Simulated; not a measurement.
# States layer by layer in three layers of 1T-VSe₂

The density of states of three layers of 1T-VSe₂, projected onto the atoms of each layer (PBE-D3(BJ), 24 × 24 k-points in the plane). Symbols along the top name the layers, the dashed line is the Fermi level. The brightest or darkest 1 % of values share one colour.

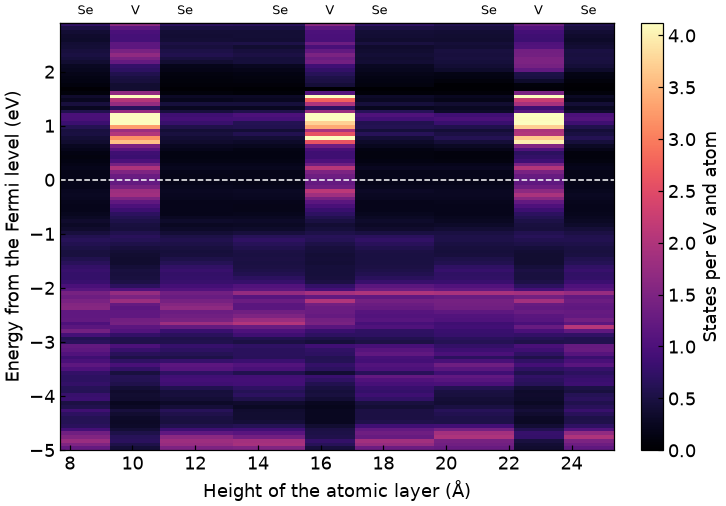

Within 1 eV of the Fermi level the V layers at 10.1, 16.3 and 22.9 Å have the most states, 1.44 per eV and atom, and the Se layers at 8.5, 11.7 and 14.7 Å the fewest, 0.26. Only some of the empty bands were computed, so the map stops below the last of them and may lack states near its top.

Run time: 5 min on 4 threads of Arm Neoverse V2, shared host (SCF and DOS, PBE-D3(BJ), spin-polarised, VSe2, 9 atoms, k-mesh 24×24×1, cutoff 420 eV).
